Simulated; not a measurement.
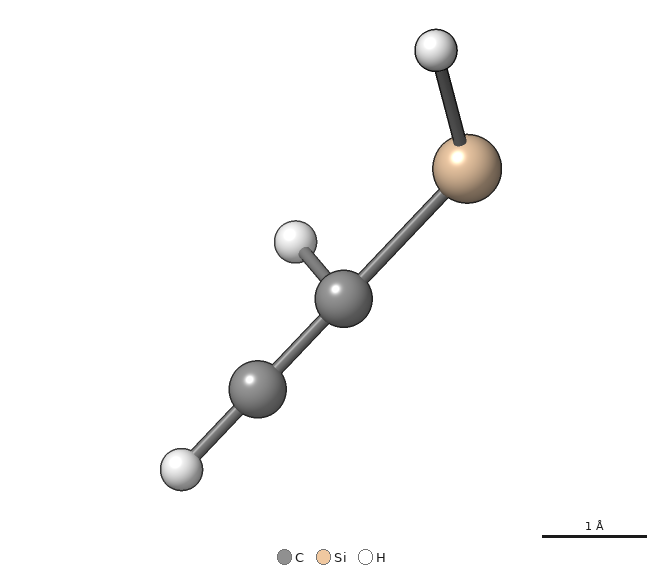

The structure as it stands in the input.

Input file:

```yaml
crystal:
  periodic: [false, false, false]
  atoms:
    - {symbol: C, position_ang: [-1.219315, -1.106959, -0.563831]}
    - {symbol: C, position_ang: [-0.370320, -0.336126, -0.171260]}
    - {symbol: Si, position_ang: [0.848933, 0.770674, 0.392547]}
    - {symbol: H, position_ang: [-1.971236, -1.789549, -0.911510]}
    - {symbol: H, position_ang: [1.833988, 1.307616, -0.557055]}
    - {symbol: H, position_ang: [0.285807, -1.157730, -0.036862]}
basis:
  gaussian: {orbitals: def2-SVP}
total_charge: 1
hamiltonian: {xc: pbe, dispersion: d4}
relax: {f_tol: 0.03, max_steps: 250}
```

Command:

```sh
dft run in.yaml --threads 2 --pin off --events-out ev --progress --plain --max-ram 4352MiB
```

What the program printed (its end):

```
mean field -9977.39584896 eV, -366.6625345274 hartree, gradient 1.2e-5 eV, S^2 0.000000; 1 other end points of the search recorded, 0 dependent functions left out
the calculation of the forces begins
reference -9977.39587718 eV, -366.6625355645 hartree; 14, 14 occupied and 47, 47 virtual orbitals, 686 factors
Total energy: -9977.48070889 eV, -366.6656530725 hartree
Atom 0 at    -1.301251    -1.194909    -0.497242 Å, force     0.001774    -0.001927     0.000064 eV/Å
Atom 1 at    -0.182074    -0.643476    -0.377425 Å, force    -0.008047     0.005493     0.001970 eV/Å
Atom 2 at     0.429765     1.236470     0.178860 Å, force     0.002862    -0.004229    -0.002870 eV/Å
Atom 3 at    -2.312831    -1.602475    -0.577249 Å, force    -0.000591    -0.002811    -0.000464 eV/Å
Atom 4 at     1.915957     0.898806    -0.030614 Å, force     0.002922    -0.000083     0.001719 eV/Å
Atom 5 at     0.858291    -1.006490    -0.544301 Å, force     0.001081     0.003556    -0.000419 eV/Å
Dipole moment:    -0.131770    -0.170901    -0.048596 e Å
```

Timing: the run behind this (6 atoms in its input) took 9.5 s (wall time) on 2 threads of Arm Neoverse V1. The host was shared, so the time is rough. The program was a development build.
